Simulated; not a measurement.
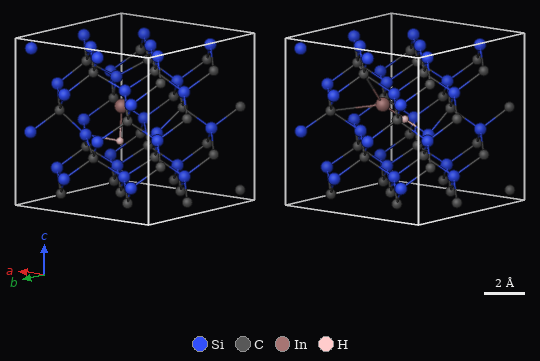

Two geometries of a defect cell of composition Si₃₂C₃₁InH (cell charge −1), drawn at one scale. One is the start of a relaxation, the other its converged end. The picture is a ball-and-stick view of the cell of the calculation (origin shifted), seen from a free direction.

These are results of DFT, PBEsol, PAW, plane waves, not measurements. (plane-wave cutoff 420 eV; k-point mesh 1 × 1 × 1; mesh shifted by (0.25, 0.25, 0.25); collinear spin; atoms relaxed in a fixed cell; force threshold 0.03 eV/Å; at most 80 steps)

Q: Which of the two is the end point?

A: The left one is the relaxed one. Over 13 accepted moves (14 points after the start) the energy falls by 15.740 eV per cell of the calculation. Largest force component: 19 eV/Å at the start, 0.012 eV/Å at the end. 1 step only repeated the SCF at the same geometry. The atom that moves furthest is the H atom (1.36 Å along [1 1 −2]). By element the largest moves are H 1.36 Å, Si 0.48 Å, In 0.47 Å, C 0.15 Å. The cell doesn't change. Among the contacts that change: Si–Si 3.101 → 3.734 Å, In–Si 1.773 → 2.362 Å, H–Si 2.355 → 1.814 Å, In–Si 2.869 → 2.329 Å. Bonds break: H–Si (1.47 → 1.94 Å). Among the angles between lasting bonds that change: Si–C–Si 110.9° → 95.4°, Si–C–Si 108.3° → 95.3°, Si–C–Si 108.5° → 95.9°. The run took 16 s on 1 × NVIDIA GB300 with 8 threads of Arm Neoverse-V2, peak memory 1.9 GiB.

Limits of the set-up: the cell is charged, on a uniform background, and energies carry no finite-size correction.
